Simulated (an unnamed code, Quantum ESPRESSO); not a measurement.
# F-AlN-H chair, 1 layer: response to a perpendicular field, part 3 of 6

Wanted: polarisability and gap of F-AlN-H chair, 1 layer against a perpendicular field.

Quantum ESPRESSO 7.5; plane-wave DFT, PBEsol, GBRV ultrasoft pseudopotentials; geometry and cross-check by the unnamed code with PAW datasets.

So far. Step 3 (Ground state: no field): The run needed 11 iterations to bring the estimated error under 1e-09 Ry; the largest force on any atom, held or free, is 0.42 eV/Å. Step 4 (Electrostatic potential): The vacuum is flat to 0.1 meV/Å, so its level is well defined. Inside the slab the curve depends on the local part of the pseudopotentials; only the vacuum level has a meaning of its own.

**5. Bands along a path: no field**

The density is frozen and the levels are solved along a path.

f0.bands.in

```
&control
  prefix = 'f0.bands'
  outdir = './out'
  pseudo_dir = './pseudo'
  calculation = 'bands'
  tefield = .true.
  dipfield = .true.
/
&system
  ibrav = 0
  nat = 4
  ntyp = 4
  ecutwfc = 40
  ecutrho = 200
  occupations = 'smearing'
  smearing = 'fd'
  degauss = 0.004
  edir = 3
  emaxpos = 0.97
  eopreg = 0.04
  eamp = 0.0
  nbnd = 14
/
&electrons
  conv_thr = 1e-07
  mixing_beta = 0.4
  electron_maxstep = 120
  mixing_mode = 'local-TF'
/
ATOMIC_SPECIES
  H   1.0080  h_pbesol_v1.4.uspp.F.UPF
  N   14.0070  n_pbesol_v1.2.uspp.F.UPF
  Al  26.9815  al_pbesol_v1.uspp.F.UPF
  F   18.9984  f_pbesol_v1.4.uspp.F.UPF
CELL_PARAMETERS angstrom
  3.16657007077170 -0.00000000000000 0.00000000000000
  -1.58328503538585 2.74233012415178 -0.00000000000000
  0.00000000000000 0.00000000000000 20.44000000000000
ATOMIC_POSITIONS crystal
  H   0.666666666667 0.333333333333 0.416907017355
  N   0.666666666667 0.333333333333 0.467180453805
  Al  0.333333333333 0.666666666667 0.499393160506
  F   0.333333333333 0.666666666667 0.579337372334
K_POINTS crystal_b
4
  0.0000000000 0.0000000000 0.0000000000 14
  0.5000000000 0.0000000000 0.0000000000 14
  0.3333333333 0.3333333333 0.0000000000 14
  0.0000000000 0.0000000000 0.0000000000 1
```

Launch:

```sh
$ cp -r out/f0.save out/f0.bands.save
$ cp out/f0.xml out/f0.bands.xml
$ OMP_NUM_THREADS=1 mpirun -n 2 pw.x -nk 2 -in f0.bands.in > f0.bands.out
```

The program printed:

```text
[banner, memory and clock lines left out]
Program PWSCF v.7.5 starts

          URL

     Presently no symmetry can be used with electric field

     Atomic positions and unit cell read from directory:
     ./out/f0.bands.save/

     G-vector sticks info

     bravais-lattice index     =            0
     lattice parameter (alat)  =       5.9840  a.u.
     unit-cell volume          =    1197.8056 (a.u.)^3
     number of atoms/cell      =            4
     number of atomic types    =            4
     number of electrons       =        16.00
     number of Kohn-Sham states=           14
     kinetic-energy cutoff     =      40.0000  Ry
     charge density cutoff     =     200.0000  Ry
     Exchange-correlation= SLA  PW   PSX  PSC
                           (   1   4  10   8   0   0   0)

     celldm(1)=   5.983950  celldm(2)=   0.000000  celldm(3)=   0.000000
     celldm(4)=   0.000000  celldm(5)=   0.000000  celldm(6)=   0.000000

     crystal axes: (cart. coord. in units of alat)
               a(1) = (   1.000000  -0.000000   0.000000 )
               a(2) = (  -0.500000   0.866025  -0.000000 )
               a(3) = (   0.000000   0.000000   6.454934 )

     reciprocal axes: (cart. coord. in units 2 pi/alat)
               b(1) = (  1.000000  0.577350 -0.000000 )
               b(2) = (  0.000000  1.154701 -0.000000 )
               b(3) = (  0.000000  0.000000  0.154920 )

     PseudoPot. # 1 for H  read from file:
     ./pseudo/h_pbesol_v1.4.uspp.F.UPF
     Pseudo is Ultrasoft, Zval =  1.0
     Generated by new atomic code, or converted to UPF format
     Using radial grid of  615 points,  2 beta functions with:
                l(1) =   0
                l(2) =   0
     Q(r) pseudized with  8 coefficients,  rinner =    0.700

     PseudoPot. # 2 for N  read from file:
     ./pseudo/n_pbesol_v1.2.uspp.F.UPF
     Pseudo is Ultrasoft + core correction, Zval =  5.0
     Generated by new atomic code, or converted to UPF format
     Using radial grid of  729 points,  4 beta functions with:
                l(1) =   0
                l(2) =   0
                l(3) =   1
                l(4) =   1
     Q(r) pseudized with  8 coefficients,  rinner =    0.900   0.900   0.900

     PseudoPot. # 3 for Al read from file:
     ./pseudo/al_pbesol_v1.uspp.F.UPF
     Pseudo is Ultrasoft + core correction, Zval =  3.0
     Generated by new atomic code, or converted to UPF format
     Using radial grid of  893 points,  3 beta functions with:
                l(1) =   0
                l(2) =   1
                l(3) =   2
     Q(r) pseudized with  8 coefficients,  rinner =    0.900   0.900   0.900
                                                       0.900   0.900

     PseudoPot. # 4 for F  read from file:
     ./pseudo/f_pbesol_v1.4.uspp.F.UPF
     Pseudo is Ultrasoft, Zval =  7.0
     Generated by new atomic code, or converted to UPF format
     Using radial grid of  799 points,  4 beta functions with:
                l(1) =   0
                l(2) =   0
                l(3) =   1
                l(4) =   1
     Q(r) pseudized with  8 coefficients,  rinner =    0.950   0.950   0.950

     atomic species   valence    mass     pseudopotential
     H                 1.00     1.00800     H ( 1.00)
     N                 5.00    14.00700     N ( 1.00)
     Al                3.00    26.98150     Al( 1.00)
     F                 7.00    18.99840     F ( 1.00)

     No symmetry found

   Cartesian axes

     site n.     atom                  positions (alat units)
         1        H      tau(   1) = (   0.5000000   0.2886751   2.6911072  )
         2        N      tau(   2) = (   0.5000000   0.2886751   3.0156189  )
         3        Al     tau(   3) = (  -0.0000000   0.5773503   3.2235498  )
         4        F      tau(   4) = (  -0.0000000   0.5773503   3.7395844  )

     number of k points=    43  Fermi-Dirac smearing, width (Ry)=  0.0040
                       cart. coord. in units 2pi/alat
        k(    1) = (   0.0000000   0.0000000   0.0000000), wk =   0.0465116
        k(    2) = (   0.0357143   0.0206197   0.0000000), wk =   0.0465116
        k(    3) = (   0.0714286   0.0412393   0.0000000), wk =   0.0465116
        k(    4) = (   0.1071429   0.0618590   0.0000000), wk =   0.0465116
        k(    5) = (   0.1428571   0.0824786   0.0000000), wk =   0.0465116
        k(    6) = (   0.1785714   0.1030983   0.0000000), wk =   0.0465116
        k(    7) = (   0.2142857   0.1237179   0.0000000), wk =   0.0465116
        k(    8) = (   0.2500000   0.1443376   0.0000000), wk =   0.0465116
        k(    9) = (   0.2857143   0.1649572   0.0000000), wk =   0.0465116
        k(   10) = (   0.3214286   0.1855769   0.0000000), wk =   0.0465116
        k(   11) = (   0.3571429   0.2061965   0.0000000), wk =   0.0465116
        k(   12) = (   0.3928571   0.2268162   0.0000000), wk =   0.0465116
        k(   13) = (   0.4285714   0.2474358   0.0000000), wk =   0.0465116
        k(   14) = (   0.4642857   0.2680555   0.0000000), wk =   0.0465116
        k(   15) = (   0.5000000   0.2886751   0.0000000), wk =   0.0465116
        k(   16) = (   0.4880952   0.3092948   0.0000000), wk =   0.0465116
        k(   17) = (   0.4761905   0.3299144   0.0000000), wk =   0.0465116
        k(   18) = (   0.4642857   0.3505341   0.0000000), wk =   0.0465116
        k(   19) = (   0.4523810   0.3711537   0.0000000), wk =   0.0465116
        k(   20) = (   0.4404762   0.3917734   0.0000000), wk =   0.0465116
        k(   21) = (   0.4285714   0.4123930   0.0000000), wk =   0.0465116
        k(   22) = (   0.4166667   0.4330127   0.0000000), wk =   0.0465116
        k(   23) = (   0.4047619   0.4536324   0.0000000), wk =   0.0465116
        k(   24) = (   0.3928571   0.4742520   0.0000000), wk =   0.0465116
        k(   25) = (   0.3809524   0.4948717   0.0000000), wk =   0.0465116
        k(   26) = (   0.3690476   0.5154913   0.0000000), wk =   0.0465116
        k(   27) = (   0.3571429   0.5361110   0.0000000), wk =   0.0465116
        k(   28) = (   0.3452381   0.5567306   0.0000000), wk =   0.0465116
        k(   29) = (   0.3333333   0.5773503   0.0000000), wk =   0.0465116
        k(   30) = (   0.3095238   0.5361110   0.0000000), wk =   0.0465116
        k(   31) = (   0.2857143   0.4948717   0.0000000), wk =   0.0465116
        k(   32) = (   0.2619048   0.4536324   0.0000000), wk =   0.0465116
        k(   33) = (   0.2380952   0.4123930   0.0000000), wk =   0.0465116
        k(   34) = (   0.2142857   0.3711537   0.0000000), wk =   0.0465116
        k(   35) = (   0.1904762   0.3299144   0.0000000), wk =   0.0465116
        k(   36) = (   0.1666667   0.2886751   0.0000000), wk =   0.0465116
[...]
k = 0.0714 0.0412 0.0000 (  5043 PWs)   bands (ev):

   -25.1821 -20.1541 -11.0338  -7.1147  -6.1412  -5.9664  -5.5283  -5.4401
    -2.2001  -0.9795   0.3002   1.5396   2.3700   3.5175

          k = 0.1071 0.0619 0.0000 (  5077 PWs)   bands (ev):

   -25.1717 -20.1050 -10.9910  -7.1540  -6.3901  -6.0290  -5.6177  -5.4467
    -2.0488  -0.8358   0.4916   1.7089   2.4263   3.6219

          k = 0.1429 0.0825 0.0000 (  5095 PWs)   bands (ev):

   -25.1578 -20.0385 -10.9331  -7.2579  -6.6450  -6.1086  -5.7217  -5.4574
    -1.8562  -0.6444   0.7307   1.9152   2.4973   3.7698

          k = 0.1786 0.1031 0.0000 (  5101 PWs)   bands (ev):

   -25.1411 -19.9568 -10.8622  -7.4910  -6.8100  -6.1995  -5.8355  -5.4724
    -1.6271  -0.4082   1.0012   2.0953   2.6104   3.9596

          k = 0.2143 0.1237 0.0000 (  5099 PWs)   bands (ev):

   -25.1225 -19.8628 -10.7809  -7.8334  -6.8809  -6.2962  -5.9543  -5.4909
    -1.3634  -0.1288   1.2871   2.1705   2.8161   4.1835

          k = 0.2500 0.1443 0.0000 (  5098 PWs)   bands (ev):

   -25.1028 -19.7603 -10.6921  -8.2133  -6.9109  -6.3938  -6.0726  -5.5117
    -1.0666   0.1932   1.5506   2.1852   3.0816   4.4289

          k = 0.2857 0.1650 0.0000 (  5096 PWs)   bands (ev):

   -25.0831 -19.6538 -10.5993  -8.5901  -6.9261  -6.4875  -6.1853  -5.5336
    -0.7397   0.5552   1.6806   2.3096   3.3382   4.6856

          k = 0.3214 0.1856 0.0000 (  5098 PWs)   bands (ev):

   -25.0643 -19.5486 -10.5057  -8.9428  -6.9356  -6.5735  -6.2880  -5.5550
    -0.3890   0.9466   1.6565   2.6151   3.5387   4.9062

          k = 0.3571 0.2062 0.0000 (  5092 PWs)   bands (ev):

   -25.0473 -19.4505 -10.4143  -9.2581  -6.9425  -6.6484  -6.3769  -5.5746
    -0.0286   1.2905   1.6841   2.9878   3.6623   4.8183

          k = 0.3929 0.2268 0.0000 (  5102 PWs)   bands (ev):

   -25.0332 -19.3656 -10.3265  -9.5273  -6.9479  -6.7094  -6.4491  -5.5911
     0.3087   1.3992   2.0355   3.2573   3.7949   4.6257

          k = 0.4286 0.2474 0.0000 (  5090 PWs)   bands (ev):

   -25.0225 -19.2999 -10.2414  -9.7460  -6.9519  -6.7544  -6.5024  -5.6037
     0.5579   1.5054   2.5368   3.1838   4.1333   4.5172

          k = 0.4643 0.2681 0.0000 (  5102 PWs)   bands (ev):

   -25.0159 -19.2582 -10.1543  -9.9149  -6.9543  -6.7820  -6.5351  -5.6115
     0.6738   1.7257   2.7952   3.2275   4.2546   4.6441

          k = 0.5000 0.2887 0.0000 (  5096 PWs)   bands (ev):

   -25.0136 -19.2439 -10.0767 -10.0200  -6.9552  -6.7913  -6.5461  -5.6142
     0.7009   1.8804   2.6599   3.7243   3.8777   4.4628

          k = 0.4881 0.3093 0.0000 (  5114 PWs)   bands (ev):

   -25.0134 -19.2425 -10.0738 -10.0160  -6.9661  -6.8054  -6.5389  -5.6203
     0.7212   1.8886   2.6716   3.7335   3.8858   4.4670

          k = 0.4762 0.3299 0.0000 (  5132 PWs)   bands (ev):

   -25.0126 -19.2384 -10.0656 -10.0032  -7.0077  -6.8333  -6.5221  -5.6379
     0.7803   1.9132   2.7066   3.7612   3.9104   4.4789

          k = 0.4643 0.3505 0.0000 (  5126 PWs)   bands (ev):

   -25.0115 -19.2317 -10.0539  -9.9802  -7.0928  -6.8529  -6.5019  -5.6658
     0.8741   1.9535   2.7642   3.8075   3.9511   4.4964

          k = 0.4524 0.3712 0.0000 (  5146 PWs)   bands (ev):

   -25.0099 -19.2227 -10.0402  -9.9459  -7.2177  -6.8613  -6.4811  -5.7025
     0.9962   2.0086   2.8427   3.8722   4.0076   4.5149

          k = 0.4405 0.3918 0.0000 (  5158 PWs)   bands (ev):

   -25.0080 -19.2116 -10.0249  -9.9002  -7.3713  -6.8637  -6.4600  -5.7459
     1.1398   2.0773   2.9388   3.9552   4.0794   4.5276

          k = 0.4286 0.4124 0.0000 (  5142 PWs)   bands (ev):

   -25.0059 -19.1990 -10.0084  -9.8436  -7.5450  -6.8633  -6.4382  -5.7943
     1.2984   2.1579   3.0467   4.0561   4.1647   4.5242

          k = 0.4167 0.4330 0.0000 (  5154 PWs)   bands (ev):

   -25.0035 -19.1852  -9.9907  -9.7767  -7.7318  -6.8617  -6.4152  -5.8461
     1.4673   2.2487   3.1574   4.1738   4.2596   4.4960

          k = 0.4048 0.4536 0.0000 (  5156 PWs)   bands (ev):

   -25.0011 -19.1709  -9.9723  -9.7003  -7.9256  -6.8596  -6.3907  -5.8999
     1.6433   2.3476   3.2581   4.3045   4.3402   4.4605

          k = 0.3929 0.4743 0.0000 (  5160 PWs)   bands (ev):

   -24.9987 -19.1568  -9.9537  -9.6153  -8.1205  -6.8575  -6.3645  -5.9540
     1.8247   2.4522   3.3318   4.2866   4.4582   4.5291

          k = 0.3810 0.4949 0.0000 (  5162 PWs)   bands (ev):

   -24.9965 -19.1435  -9.9355  -9.5230  -8.3109  -6.8556  -6.3366  -6.0071
     2.0111   2.5590   3.3582   4.1766   4.6168   4.6573

          k = 0.3690 0.5155 0.0000 (  5174 PWs)   bands (ev):

   -24.9946 -19.1318  -9.9186  -9.4256  -8.4907  -6.8542  -6.3074  -6.0576
     2.2024   2.6630   3.3187   4.0661   4.7779   4.8162

          k = 0.3571 0.5361 0.0000 (  5184 PWs)   bands (ev):

   -24.9931 -19.1225  -9.9043  -9.3283  -8.6513  -6.8532  -6.2776  -6.1035
     2.3985   2.7565   3.2083   3.9770   4.9434   5.0028

          k = 0.3452 0.5567 0.0000 (  5168 PWs)   bands (ev):

   -24.9921 -19.1163  -9.8939  -9.2442  -8.7760  -6.8527  -6.2502  -6.1409
     2.5971   2.8268   3.0435   3.9180   5.1236   5.2067

          k = 0.3333 0.5774 0.0000 (  5172 PWs)   bands (ev):

   -24.9918 -19.1141  -9.8899  -9.2072  -8.8274  -6.8526  -6.2366  -6.1581
     2.7530   2.8406   2.9077   3.8965   5.2869   5.4035

          k = 0.3095 0.5361 0.0000 (  5176 PWs)   bands (ev):

   -24.9934 -19.1242  -9.9128  -9.2938  -8.6752  -6.8527  -6.2694  -6.1105
     2.3314   2.7979   3.2529   3.9778   4.5370   5.6959

          k = 0.2857 0.4949 0.0000 (  5170 PWs)   bands (ev):

   -24.9986 -19.1572  -9.9913  -9.3548  -8.4064  -6.8519  -6.2997  -6.0348
     1.8090   2.6270   3.6306   3.7295   4.2396   5.1554

          k = 0.2619 0.4536 0.0000 (  5148 PWs)   bands (ev):

   -25.0078 -19.2151 -10.1076  -9.3194  -8.1119  -6.8483  -6.3038  -5.9547
     1.2715   2.4485   2.9647   3.9865   4.3731   4.6128

          k = 0.2381 0.4124 0.0000 (  5140 PWs)   bands (ev):

   -25.0212 -19.2972 -10.2316  -9.2028  -7.8134  -6.8401  -6.2792  -5.8745
     0.7402   2.2248   2.3827   3.7084   4.3100   4.6571

          k = 0.2143 0.3712 0.0000 (  5108 PWs)   bands (ev):

   -25.0382 -19.3997 -10.3528  -9.0136  -7.5258  -6.8241  -6.2269  -5.7966
     0.2306   1.6513   2.2661   3.1479   4.1890   4.7347

          k = 0.1905 0.3299 0.0000 (  5112 PWs)   bands (ev):

   -25.0584 -19.5169 -10.4708  -8.7553  -7.2671  -6.7912  -6.1502  -5.7229
    -0.2463   1.1008   2.2331   2.6217   3.8651   4.8088

          k = 0.1667 0.2887 0.0000 (  5106 PWs)   bands (ev):

   -25.0807 -19.6417 -10.5859  -8.4351  -7.0681  -6.7156  -6.0552  -5.6552
    -0.6830   0.6095   2.0730   2.3061   3.4672   4.7660

          k = 0.1429 0.2474 0.0000 (  5074 PWs)   bands (ev):

   -25.1039 -19.7666 -10.6965  -8.0689  -6.9537  -6.5716  -5.9500  -5.5945
    -1.0750   0.1789   1.6539   2.2995   3.0694   4.4510

          k = 0.1190 0.2062 0.0000 (  5088 PWs)   bands (ev):

   -25.1267 -19.8846 -10.7994  -7.6887  -6.8762  -6.3950  -5.8429  -5.5420
    -1.4197  -0.1913   1.2594   2.2537   2.7356   4.1440

          k = 0.0952 0.1650 0.0000 (  5098 PWs)   bands (ev):

   -25.1477 -19.9895 -10.8905  -7.3644  -6.7501  -6.2275  -5.7394  -5.4988
    -1.7161  -0.5017   0.9065   2.0669   2.5482   3.8856

          k = 0.0714 0.1237 0.0000 (  5058 PWs)   bands (ev):

   -25.1656 -20.0762 -10.9659  -7.1872  -6.5028  -6.0891  -5.6409  -5.4664
    -1.9634  -0.7522   0.6001   1.8077   2.4559   3.6855

          k = 0.0476 0.0825 0.0000 (  5040 PWs)   bands (ev):

   -25.1793 -20.1409 -11.0222  -7.1230  -6.2086  -5.9894  -5.5480  -5.4462
    -2.1581  -0.9404   0.3534   1.5864   2.3858   3.5452

          k = 0.0238 0.0412 0.0000 (  5034 PWs)   bands (ev):

   -25.1878 -20.1807 -11.0571  -7.1011  -5.9901  -5.9311  -5.4698  -5.4377
    -2.2885  -1.0595   0.1896   1.4446   2.3358   3.4624

          k = 0.0000 0.0000 0.0000 (  5057 PWs)   bands (ev):

   -25.1908 -20.1942 -11.0689  -7.0956  -5.9121  -5.9121  -5.4362  -5.4362
    -2.3356  -1.1007   0.1318   1.3962   2.3174   3.4351

     XML data file, pseudopotentials, collected wavefunctions

[key lines of the parts left out:]
Dipole field         -0.0070 Ry au,
```

Numbers from this step:

```
gap by band count : 3.101 eV
```

Band numbers count within the set of bands kept for display. Electronic bands along the path, in eV, zero at the highest filled level of the SCF mesh; v1 is the highest filled band, c1 the lowest empty one:

| point | v4 | v3 | v2 | v1 | c1 | c2 | c3 | c4 |
| --- | --- | --- | --- | --- | --- | --- | --- | --- |
| Γ | -0.48 | -0.48 | 0.00 | 0.00 | 3.10 | 4.34 | 5.57 | 6.83 |
| M | -1.52 | -1.36 | -1.11 | -0.18 | 6.14 | 7.32 | 8.10 | 9.16 |
| K | -3.39 | -1.42 | -0.80 | -0.72 | 8.19 | 8.28 | 8.34 | 9.33 |
| Γ | -0.48 | -0.48 | 0.00 | 0.00 | 3.10 | 4.34 | 5.57 | 6.83 |

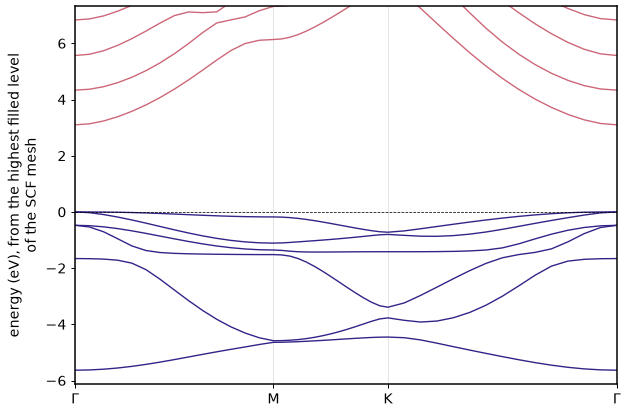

Electronic bands along the path; lines of filled and empty bands in two colours.

Along this path the valence top lies at Γ and the conduction bottom at Γ.

**6. Ground state: field 0.1 V/Å**

eamp is the field in Hartree atomic units (1 a.u. = 51.42 V/Å). With dipfield on, it is the field in the vacuum beside an isolated sheet. The run starts from the density of the one before.

f1.in

```
&control
  prefix = 'f1'
  outdir = './out'
  pseudo_dir = './pseudo'
  calculation = 'scf'
  tprnfor = .true.
  tefield = .true.
  dipfield = .true.
/
&system
  ibrav = 0
  nat = 4
  ntyp = 4
  ecutwfc = 40
  ecutrho = 200
  occupations = 'smearing'
  smearing = 'fd'
  degauss = 0.004
  edir = 3
  emaxpos = 0.97
  eopreg = 0.04
  eamp = 0.00194469
/
&electrons
  conv_thr = 1e-09
  mixing_beta = 0.4
  electron_maxstep = 120
  mixing_mode = 'plain'
  startingpot = 'file'
/
ATOMIC_SPECIES
  H   1.0080  h_pbesol_v1.4.uspp.F.UPF
  N   14.0070  n_pbesol_v1.2.uspp.F.UPF
  Al  26.9815  al_pbesol_v1.uspp.F.UPF
  F   18.9984  f_pbesol_v1.4.uspp.F.UPF
CELL_PARAMETERS angstrom
  3.16657007077170 -0.00000000000000 0.00000000000000
  -1.58328503538585 2.74233012415178 -0.00000000000000
  0.00000000000000 0.00000000000000 20.44000000000000
ATOMIC_POSITIONS crystal
  H   0.666666666667 0.333333333333 0.416907017355
  N   0.666666666667 0.333333333333 0.467180453805
  Al  0.333333333333 0.666666666667 0.499393160506
  F   0.333333333333 0.666666666667 0.579337372334
K_POINTS automatic
  12 12 1 0 0 0
```

Launch:

```sh
$ cp -r out/f0.save out/f1.save
$ OMP_NUM_THREADS=1 mpirun -n 2 pw.x -nk 2 -in f1.in > f1.out
```

The program printed:

```text
[banner, memory and clock lines left out]
Program PWSCF v.7.5 starts
[...]
number of electrons       =        16.00
     number of Kohn-Sham states=           12
     kinetic-energy cutoff     =      40.0000  Ry
     charge density cutoff     =     200.0000  Ry
[...]
number of k points=    74  Fermi-Dirac smearing, width (Ry)=  0.0040
[...]
Dense  grid:    57359 G-vectors     FFT dimensions: (  27,  27, 180)
[...]
The initial density is read from file :
[...]
negative rho (up, down):  4.385E-04 0.000E+00
[...]
Starting wfcs are   13 randomized atomic wfcs
[...]
negative rho (up, down):  4.364E-04 0.000E+00
[...]
estimated scf accuracy    <       0.00039509 Ry
[...]
negative rho (up, down):  4.365E-04 0.000E+00
[...]
estimated scf accuracy    <       0.00006165 Ry
[...]
negative rho (up, down):  4.363E-04 0.000E+00
[...]
estimated scf accuracy    <       0.00000077 Ry
[...]
negative rho (up, down):  4.362E-04 0.000E+00
[...]
estimated scf accuracy    <       0.00000014 Ry
[...]
negative rho (up, down):  4.361E-04 0.000E+00
[...]
estimated scf accuracy    <          5.5E-09 Ry
[...]
negative rho (up, down):  4.361E-04 0.000E+00
[...]
estimated scf accuracy    <          1.1E-09 Ry
[...]
negative rho (up, down):  4.361E-04 0.000E+00
[...]
Computed dipole along edir(3) :
        Dipole               -0.6367 Ry au,         -1.6183 Debye
        Dipole field         -0.0067 Ry au,
        E field amplitude [Ha a.u.]:  1.9447E-03
        Potential amp.        0.6396 Ry
        Total length         37.0810 bohr
[...]
the Fermi energy is    -4.1020 ev
!    total energy              =     -76.71833597 Ry
     estimated scf accuracy    <          1.3E-10 Ry
     smearing contrib. (-TS)   =      -0.00000000 Ry
     internal energy E=F+TS    =     -76.71833597 Ry
[...]
one-electron contribution =    -454.61548112 Ry
     hartree contribution      =     231.56424464 Ry
     xc contribution           =     -19.60104127 Ry
     ewald contribution        =     165.92721254 Ry
     electric field correction =       0.00672924 Ry
     convergence has been achieved in   7 iterations
     negative rho (up, down):  4.361E-04 0.000E+00
[...]
Total force =     0.020337     Total SCF correction =     0.000033
[...]
```

Read from the output:

| Item | Value |
| --- | --- |
| free energy | -1043.8061 eV |
| Fermi energy | -4.102 eV |
| dipole along the normal | -0.3369 e·Å |
| valence top, on the run's zero | -5.391 eV |
| conduction bottom, on the run's zero | -2.513 eV |
| gap by band count | 2.878 eV |

The dipole goes from -0.3521 to -0.3369 e Å, 0.1518 e Å per V/Å.

**7. Electrostatic potential**

f1.pot.in

```
&inputpp
  prefix = 'f1'
  outdir = './out'
  filplot = 'f1.pot.dat'
  plot_num = 11
/
```

Launch:

```sh
$ OMP_NUM_THREADS=1 mpirun -n 2 pp.x -in f1.pot.in > f1.pot.out
```

Numbers from this step:

```
slope of the potential above                                          : 0.1000 eV/Å
upper vacuum line continued to the top atoms, over the valence top    : 11.42 eV
slope of the potential below                                          : 0.09998 eV/Å
lower vacuum line continued to the bottom atoms, over the valence top : 4.067 eV
```

The slope in the vacuum is 0.100 eV/Å for an applied 0.10 V/Å, as it should be.

(Part 3 of 6 ends here.)

[Logs are printed without paths, hosts, clocks, repeated set-up lines and the standing remarks that a program may print on its own settings, such as how far it seeks lower states.]

[Hosts, paths, dates, database ids (printed as entryN), source tags and the programs' standing remarks are cut or masked in the printed files.]

[Maps of the electrostatic potential energy from the unnamed code leave out the sawtooth potential of an applied field or a dipole correction, so their vacuum need not be flat; planar profiles and work functions include it.]
